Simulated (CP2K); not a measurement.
# HBr (SMILES Br): a chain of runs

Aim: energy and forces (PBE/TZV2P-MOLOPT-PBE-GTH), then energy and gradient (PBE/TZV2P-MOLOPT-PBE-GTH), then energy and gradient (PBE/TZV2P-MOLOPT-PBE-GTH) of HBr. The setting varied is the grid backend. 

The results are computed with CP2K 2026.2.

### 1 Starting point

The species is HBr (2 atoms), meant as a singlet with charge 0. As SMILES, `Br`. The shape is that of a GFN2-xTB optimisation.

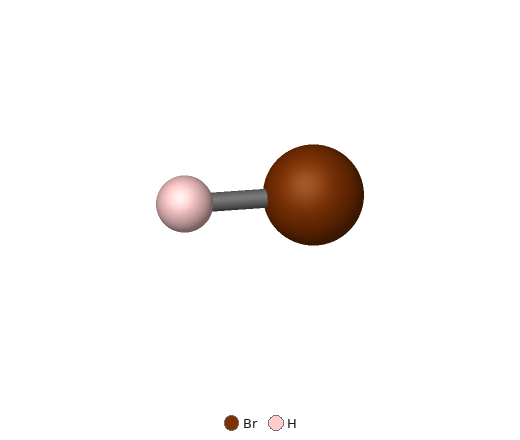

Viewed from a chosen angle; bromine brown, hydrogen pink.

### 2 Energy and forces at PBE/TZV2P-MOLOPT-PBE-GTH (core potential, grid backend REFERENCE) (run 1)

Input file gas.inp:

```
&GLOBAL
   PROJECT_NAME gas
   RUN_TYPE ENERGY_FORCE
   PRINT_LEVEL MEDIUM
   &GRID
      BACKEND REFERENCE
   &END
&END
&FORCE_EVAL
   METHOD Quickstep
   &DFT
      BASIS_SET_FILE_NAME BASIS_MOLOPT_UZH
      POTENTIAL_FILE_NAME POTENTIAL_UZH
      CHARGE 0
      MULTIPLICITY 1
      &QS
         METHOD GPW
         EPS_DEFAULT 1.0E-10
      &END
      &MGRID
         CUTOFF 400
         REL_CUTOFF 50
         NGRIDS 4
      &END
      &POISSON
         PERIODIC NONE
         POISSON_SOLVER MULTIPOLE
      &END
      &SCF
         SCF_GUESS ATOMIC
         EPS_SCF 1.0E-06
         MAX_SCF 150
         ADDED_MOS 5
         &DIAGONALIZATION
            ALGORITHM STANDARD
         &END
         &MIXING
            METHOD DIRECT_P_MIXING
            ALPHA 0.4
         &END
      &END
      &XC
         &XC_FUNCTIONAL
            &GGA_X_PBE
            &END
            &GGA_C_PBE
            &END
         &END
      &END
      &PRINT
         &MOMENTS
            PERIODIC F
            REFERENCE COM
            MAX_MOMENT 1
         &END
         &MO ON
            ENERGIES T
            OCCUPATION_NUMBERS T
            NDIGITS 6
            &EACH
               QS_SCF 0
            &END
            ADD_LAST NUMERIC
         &END
         &HIRSHFELD OFF
         &END
      &END
   &END
   &SUBSYS
      &CELL
         ABC [angstrom] 8.2 7.4 7.6
         PERIODIC NONE
      &END
      &COORD
         UNIT bohr
         Br    -1.1241981     0.4061966    -0.5685052
         H      1.1241981    -0.4061966     0.5685052
      &END
      &TOPOLOGY
         &CENTER_COORDINATES
         &END
      &END
      &KIND Br
         BASIS_SET TZV2P-MOLOPT-PBE-GTH-q7
         POTENTIAL GTH-PBE-q7
      &END
      &KIND H
         BASIS_SET TZV2P-MOLOPT-PBE-GTH-q1
         POTENTIAL GTH-PBE-q1
      &END
   &END
   &PRINT
      &FORCES ON
      &END
   &END
&END
```

The run is started by

```sh
$ OMP_NUM_THREADS=1 cp2k.psmp gas.inp > gas.out
```

Output:

```text
CP2K| version string:                                       CP2K version 2026.2
[...]
 GLOBAL| Method name                                                        CP2K
[...]
 GLOBAL| Run type                                                   ENERGY_FORCE
[...]
 DFT| Spin restricted Kohn-Sham (RKS) calculation                            RKS
 DFT| Multiplicity                                                             1
[...]
 DFT| Charge                                                                   0
[...]
 FUNCTIONAL| GGA_X_PBE:
[...]
 FUNCTIONAL| GGA_C_PBE:
[...]
 QS| Method:                                                                 GPW
[...]
 QS| Density cutoff [a.u.]:                                                200.0
[...]
 QS| Relative density cutoff [a.u.]:                                        25.0
[...]
                             - Atoms:                                          2
[...]
                             - Spherical basis functions:                     43
[...]
 Number of electrons:                                                          8
[...]
     1 P_Mix/Diag. 0.40E+00    0.7     0.68903187       -13.9541251704 -1.40E+01
[...]
    11 DIIS/Diag.  0.38E-06    0.8     0.00000081       -14.0118476564 -9.11E-13
  *** SCF run converged in    11 steps ***
[...]
  Overlap energy of the core charge distribution:               0.00000240666244
  Self energy of the core charge distribution:                -29.02729177556634
  Core Hamiltonian energy:                                      6.65228752246012
  Hartree energy:                                              11.29837486571253
  Exchange-correlation energy:                                 -2.93522067564342
  Total energy:                                               -14.01184765637467
[...]
                     Mulliken Population Analysis
 #  Atom  Element  Kind  Atomic population                           Net charge
       1     Br       1          7.056371                             -0.056371
       2     H        2          0.943629                              0.056371
 # Total charge                              8.000000                 -0.000000
[...]
  Dipole moment [Debye]
    X=  0.6719077E+00 Y= -0.2446311E+00 Z=  0.3415372E+00  Total=      0.7924342
  Decoupling Energy:                                               0.0000012008
 ENERGY| Total FORCE_EVAL ( QS ) energy [hartree]            -14.011847656374858
 FORCES| Atomic forces [hartree/bohr]
 FORCES|   Atom     x               y               z               |f|
 FORCES|      1 -1.36230866E-02  4.99711104E-03 -6.97083293E-03   1.60982024E-02
 FORCES|      2  1.36248070E-02 -4.99612824E-03  6.97331624E-03   1.61004286E-02
 FORCES| Sum     1.72037100E-06  9.82798938E-07  2.48330552E-06
 FORCES| Total atomic force                                       3.17685008E-06
[...]
```

Run time: 11 s. Hardware: 1 thread of Intel Xeon at 2.80GHz (Skylake/Cascade Lake), shared host; peak memory 0.48 GiB.

### 3 Energy and forces at PBE/TZV2P-MOLOPT-PBE-GTH (core potential, grid backend CPU) (run 2)

Input file job.inp:

```
&GLOBAL
    PROJECT job
    RUN_TYPE ENERGY_FORCE
    PRINT_LEVEL MEDIUM
    &GRID
        BACKEND CPU
    &END GRID
&END GLOBAL

&FORCE_EVAL
    METHOD QS
    &DFT
        BASIS_SET_FILE_NAME BASIS_MOLOPT_UZH
        POTENTIAL_FILE_NAME POTENTIAL_UZH
        CHARGE 0
        MULTIPLICITY 1
        ! Quickstep
        &QS
            METHOD GPW
            EPS_DEFAULT 1.0E-10
        &END QS
        &MGRID
            CUTOFF 400
            REL_CUTOFF 50
            NGRIDS 4
        &END MGRID
        ! isolated system
        &POISSON
            PERIODIC NONE
            POISSON_SOLVER MULTIPOLE
        &END POISSON
        &SCF
            SCF_GUESS ATOMIC
            EPS_SCF 1.0E-06
            MAX_SCF 150
            ADDED_MOS 5
            &DIAGONALIZATION
                ALGORITHM STANDARD
            &END DIAGONALIZATION
            &MIXING
                METHOD DIRECT_P_MIXING
                ALPHA 0.4
            &END MIXING
        &END SCF
        ! exchange and correlation
        &XC
            &XC_FUNCTIONAL
                &GGA_X_PBE
                &END GGA_X_PBE
                &GGA_C_PBE
                &END GGA_C_PBE
            &END XC_FUNCTIONAL
        &END XC
        &PRINT
            &MOMENTS
                PERIODIC F
                REFERENCE COM
                MAX_MOMENT 1
            &END MOMENTS
            &MO ON
                ENERGIES T
                OCCUPATION_NUMBERS T
                NDIGITS 6
                &EACH
                    QS_SCF 0
                &END EACH
                ADD_LAST NUMERIC
            &END MO
            &HIRSHFELD OFF
            &END HIRSHFELD
        &END PRINT
    &END DFT
    ! atoms, cell and kinds
    &SUBSYS
        &CELL
            ABC [angstrom] 8.2 7.4 7.6
            PERIODIC NONE
        &END CELL
        &COORD
            UNIT bohr
            Br    -1.1241981     0.4061966    -0.5685052
            H      1.1241981    -0.4061966     0.5685052
        &END COORD
        &TOPOLOGY
            &CENTER_COORDINATES
            &END CENTER_COORDINATES
        &END TOPOLOGY
        &KIND Br
            BASIS_SET TZV2P-MOLOPT-PBE-GTH-q7
            POTENTIAL GTH-PBE-q7
        &END KIND
        &KIND H
            BASIS_SET TZV2P-MOLOPT-PBE-GTH-q1
            POTENTIAL GTH-PBE-q1
        &END KIND
    &END SUBSYS
    ! extra output
    &PRINT
        &FORCES ON
        &END FORCES
    &END PRINT
&END FORCE_EVAL
```

The run is started by

```sh
$ OMP_NUM_THREADS=1 cp2k.psmp job.inp > job.out
```

Output (excerpt; [...] marks lines left out):

```text
CP2K| version string:                                       CP2K version 2026.2
[...]
 GLOBAL| Method name                                                        CP2K
[...]
 GLOBAL| Run type                                                   ENERGY_FORCE
[...]
 DFT| Spin restricted Kohn-Sham (RKS) calculation                            RKS
 DFT| Multiplicity                                                             1
[...]
 DFT| Charge                                                                   0
[...]
 FUNCTIONAL| GGA_X_PBE:
[...]
 FUNCTIONAL| GGA_C_PBE:
[...]
 QS| Method:                                                                 GPW
[...]
 QS| Density cutoff [a.u.]:                                                200.0
[...]
 QS| Relative density cutoff [a.u.]:                                        25.0
[...]
                             - Atoms:                                          2
[...]
                             - Spherical basis functions:                     43
[...]
 Number of electrons:                                                          8
[...]
     1 P_Mix/Diag. 0.40E+00    0.6     0.68903187       -13.9541251704 -1.40E+01
[...]
    11 DIIS/Diag.  0.38E-06    0.7     0.00000081       -14.0118476564 -9.11E-13
  *** SCF run converged in    11 steps ***
[...]
  Overlap energy of the core charge distribution:               0.00000240666244
  Self energy of the core charge distribution:                -29.02729177556634
  Core Hamiltonian energy:                                      6.65228752246012
  Hartree energy:                                              11.29837486571253
  Exchange-correlation energy:                                 -2.93522067564342
  Total energy:                                               -14.01184765637467
[...]
                     Mulliken Population Analysis
 #  Atom  Element  Kind  Atomic population                           Net charge
       1     Br       1          7.056371                             -0.056371
       2     H        2          0.943629                              0.056371
 # Total charge                              8.000000                 -0.000000
[...]
  Dipole moment [Debye]
    X=  0.6719077E+00 Y= -0.2446311E+00 Z=  0.3415372E+00  Total=      0.7924342
  Decoupling Energy:                                               0.0000012008
 ENERGY| Total FORCE_EVAL ( QS ) energy [hartree]            -14.011847656374858
[...]
```

Wall time 9.9 s (1 thread of Intel Xeon at 2.80GHz (Skylake/Cascade Lake), shared host); peak memory 0.48 GiB.

### 4 Energy and forces at PBE/TZV2P-MOLOPT-PBE-GTH (core potential, grid backend DGEMM) (run 3)

Input file job.inp:

```
&GLOBAL
    PROJECT_NAME job
    RUN_TYPE ENERGY_FORCE
    PRINT_LEVEL MEDIUM
    &GRID
        BACKEND DGEMM
    &END
&END

&FORCE_EVAL
    METHOD Quickstep
    &DFT
        BASIS_SET_FILE_NAME BASIS_MOLOPT_UZH
        POTENTIAL_FILE_NAME POTENTIAL_UZH
        &QS
            METHOD GPW
            EPS_DEFAULT 1.0E-10
        &END
        &MGRID
            CUTOFF 400
            REL_CUTOFF 50
            NGRIDS 4
        &END
        &POISSON
            PERIODIC NONE
            POISSON_SOLVER MULTIPOLE
        &END
        &SCF
            SCF_GUESS ATOMIC
            EPS_SCF 1.0E-06
            MAX_SCF 150
            ADDED_MOS 5
            &DIAGONALIZATION
                ALGORITHM STANDARD
            &END
            &MIXING
                METHOD DIRECT_P_MIXING
                ALPHA 0.4
            &END
        &END
        &XC
            &XC_FUNCTIONAL
                &GGA_X_PBE
                &END
                &GGA_C_PBE
                &END
            &END
        &END
        &PRINT
            &MOMENTS
                PERIODIC F
                REFERENCE COM
                MAX_MOMENT 1
            &END
            &MO ON
                ENERGIES T
                OCCUPATION_NUMBERS T
                NDIGITS 6
                &EACH
                    QS_SCF 0
                &END
                ADD_LAST NUMERIC
            &END
            &HIRSHFELD OFF
            &END
        &END
    &END
    &SUBSYS
        &CELL
            ABC 8.2 7.4 7.6
            PERIODIC NONE
        &END
        &COORD
            UNIT bohr
            Br    -1.1241981     0.4061966    -0.5685052
            H      1.1241981    -0.4061966     0.5685052
        &END
        &TOPOLOGY
            &CENTER_COORDINATES
            &END
        &END
        &KIND Br
            BASIS_SET TZV2P-MOLOPT-PBE-GTH-q7
            POTENTIAL GTH-PBE-q7
        &END
        &KIND H
            BASIS_SET TZV2P-MOLOPT-PBE-GTH-q1
            POTENTIAL GTH-PBE-q1
        &END
    &END
    &PRINT
        &FORCES ON
        &END
    &END
&END
```

The run is started by

```sh
$ OMP_NUM_THREADS=1 cp2k.psmp -i job.inp -o job.out
```

Output (excerpt; [...] marks lines left out):

```text
CP2K| version string:                                       CP2K version 2026.2
[...]
 GLOBAL| Method name                                                        CP2K
[...]
 GLOBAL| Run type                                                   ENERGY_FORCE
[...]
 DFT| Spin restricted Kohn-Sham (RKS) calculation                            RKS
 DFT| Multiplicity                                                             1
[...]
 DFT| Charge                                                                   0
[...]
 FUNCTIONAL| GGA_X_PBE:
[...]
 FUNCTIONAL| GGA_C_PBE:
[...]
 QS| Method:                                                                 GPW
[...]
 QS| Density cutoff [a.u.]:                                                200.0
[...]
 QS| Relative density cutoff [a.u.]:                                        25.0
[...]
                             - Atoms:                                          2
[...]
                             - Spherical basis functions:                     43
[...]
 Number of electrons:                                                          8
[...]
     1 P_Mix/Diag. 0.40E+00    0.7     0.68903187       -13.9541251704 -1.40E+01
[...]
    11 DIIS/Diag.  0.38E-06    0.7     0.00000081       -14.0118476564 -8.42E-13
  *** SCF run converged in    11 steps ***
[...]
  Overlap energy of the core charge distribution:               0.00000240666244
  Self energy of the core charge distribution:                -29.02729177556634
  Core Hamiltonian energy:                                      6.65228752246161
  Hartree energy:                                              11.29837486571270
  Exchange-correlation energy:                                 -2.93522067564167
  Total energy:                                               -14.01184765637127
[...]
                     Mulliken Population Analysis
 #  Atom  Element  Kind  Atomic population                           Net charge
       1     Br       1          7.056371                             -0.056371
       2     H        2          0.943629                              0.056371
 # Total charge                              8.000000                 -0.000000
[...]
  Dipole moment [Debye]
    X=  0.6719077E+00 Y= -0.2446311E+00 Z=  0.3415372E+00  Total=      0.7924342
  Decoupling Energy:                                               0.0000012008
 ENERGY| Total FORCE_EVAL ( QS ) energy [hartree]            -14.011847656371641
[...]
```

It took 9.9 s on 1 thread of Intel Xeon at 2.80GHz (Skylake/Cascade Lake), shared host; peak memory 0.48 GiB.

### 5 Outcome

| quantity | value |
| --- | --- |
| run 1, PBE/TZV2P-MOLOPT-PBE-GTH: total energy | -14.01185 Eh |
| run 1, PBE/TZV2P-MOLOPT-PBE-GTH: dipole moment | 0.79 D |
| run 1, PBE/TZV2P-MOLOPT-PBE-GTH: HOMO energy | -7.35 eV |
| run 1, PBE/TZV2P-MOLOPT-PBE-GTH: LUMO energy | -0.77 eV |
| run 1, PBE/TZV2P-MOLOPT-PBE-GTH: HOMO–LUMO gap | 6.58 eV |
| run 1, PBE/TZV2P-MOLOPT-PBE-GTH: largest force on an atom | 0.828 eV/Å |

The largest force (run 1, PBE/TZV2P-MOLOPT-PBE-GTH) is 0.83 eV/Å: the shape isn't a stationary point for this species at this level. The largest force (run 3, PBE/TZV2P-MOLOPT-PBE-GTH) is 0.83 eV/Å: the shape isn't a stationary point for this species at this level. The largest force (run 2, PBE/TZV2P-MOLOPT-PBE-GTH) is 0.83 eV/Å: the shape isn't a stationary point for this species at this level.
